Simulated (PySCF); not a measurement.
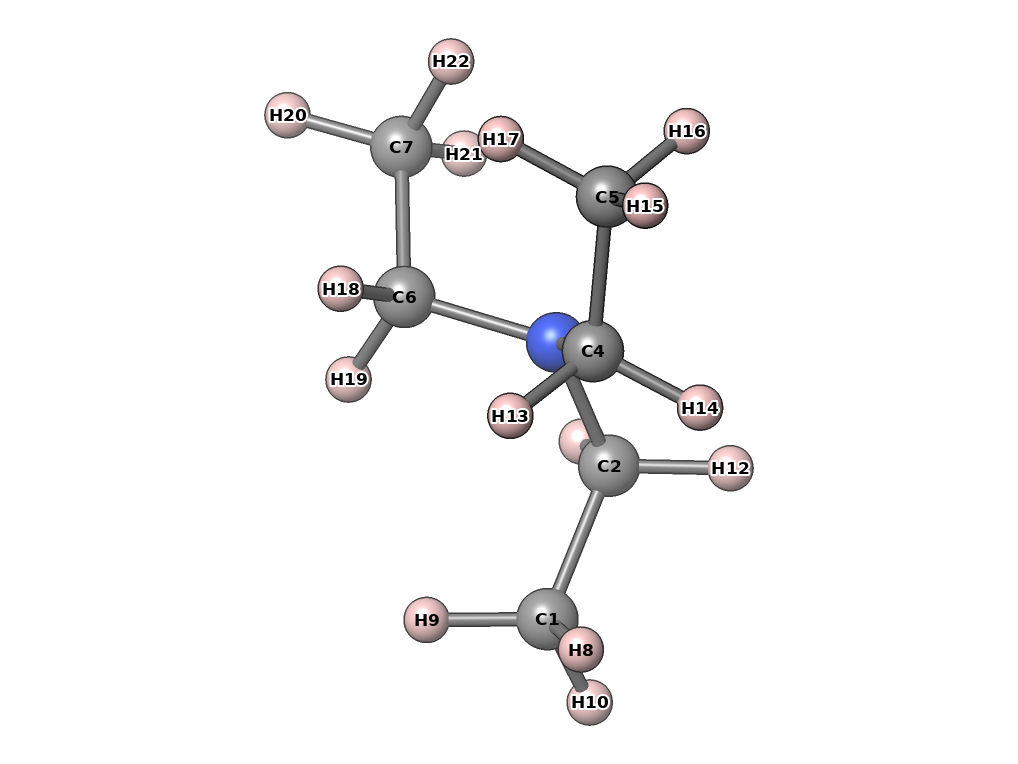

N3 lies behind C4. The molecule seen a little off the C4–N3 bond, C4 in front. Atoms fade into the background with distance from the viewer. The computed structure is the end point of a GFN2-xTB optimisation. No frequency run is at hand to confirm it as a minimum.

Q: What is the torsion angle C5–C4–N3–C2? The sign is positive where the front bond must turn clockwise to cover the back bond.

A: 151°, antiperiplanar (anti).

Time and hardware: the PBE0/pcSseg-1 NMR shielding run behind this (22 atoms in its input) needed 28 s on one thread (processor not recorded).
